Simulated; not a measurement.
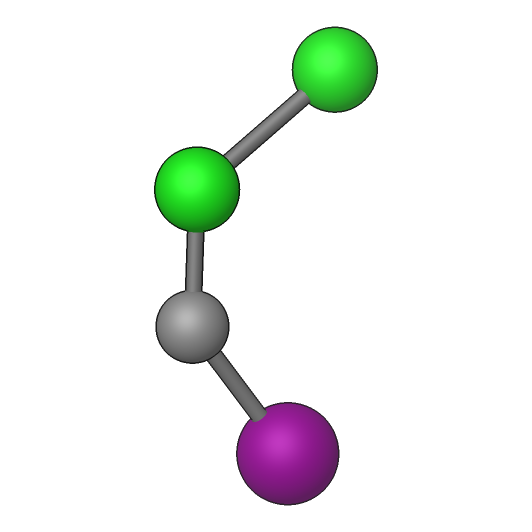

A ball-and-stick model of a molecule. Every bond is drawn as one stick, whatever its order. Colours: chlorine green, carbon grey, iodine pink.

The species has charge +1 and is a spin singlet. The computed structure is the end point of a PBE0-D4/def2-TZVP optimisation. No frequency run is at hand to confirm it as a minimum.

Which formula does it have?

Answer. CCl2I(+), 4 atoms: 1 carbon, 2 chlorine and 1 iodine.

How many sets of symmetry-equivalent atoms are there?

Answer. 4: 1 Cl, 1 C, 1 Cl, 1 I.

Which point group does it belong to?

Answer. Cs.

The PBE0-D4/def2-TZVP run behind this (4 atoms in its input) took 42 s of wall time on 2 threads of AMD EPYC 7R13. The host was shared, and the program was a development build.
